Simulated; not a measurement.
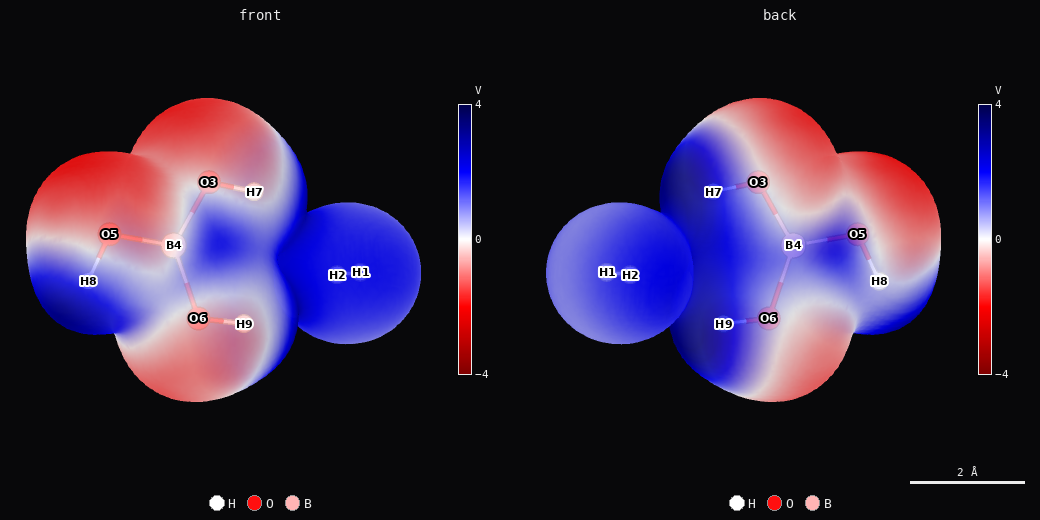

*H$_{2}$···BH$_{3}$O$_{3}$. The electrostatic potential painted on the density surface at 0.004 e/bohr³, seen from the front and from behind; the colour scale runs from red (negative) to blue (positive).*

Geometry: PBE0-D4/def2-TZVP.

All numbers below come from RKS PBE0-D4/def2-TZVPPD.

```yaml
atoms:
  - { symbol: H, position_ang: [0.8292, -0.0355, -2.6346] }
  - { symbol: H, position_ang: [0.1109, 0.1363, -2.7516] }
  - { symbol: O, position_ang: [0.2449, 1.2805, 0.3734] }
  - { symbol: B, position_ang: [-0.1386, 0.1089, 0.9638] }
  - { symbol: O, position_ang: [-0.3634, 0.1481, 2.3047] }
  - { symbol: O, position_ang: [-0.3106, -1.0880, 0.3062] }
  - { symbol: H, position_ang: [0.3965, 1.2256, -0.5698] }
  - { symbol: H, position_ang: [-0.6280, -0.7091, 2.6439] }
  - { symbol: H, position_ang: [-0.1408, -1.0669, -0.6359] }
```

**Where is the surface potential most negative and most positive?**

The most negative region (about −1.8 V, or −42 kcal/mol for a unit charge) lies over O5, the most positive (about +3.4 V, or +78 kcal/mol for a unit charge) over H7 and H9. O5 is a likely acceptor of a hydrogen bond.

A run of the PBE0-D4/def2-TZVPPD calculation behind this (9 atoms in its input) took 2 s of wall time on 4 threads of Arm Neoverse V1. Launch command: `dft run in.yaml --threads 4 --pin off --events-out ev --progress --plain --max-ram 9574MiB`. The host was shared with other jobs. The program was a development build.
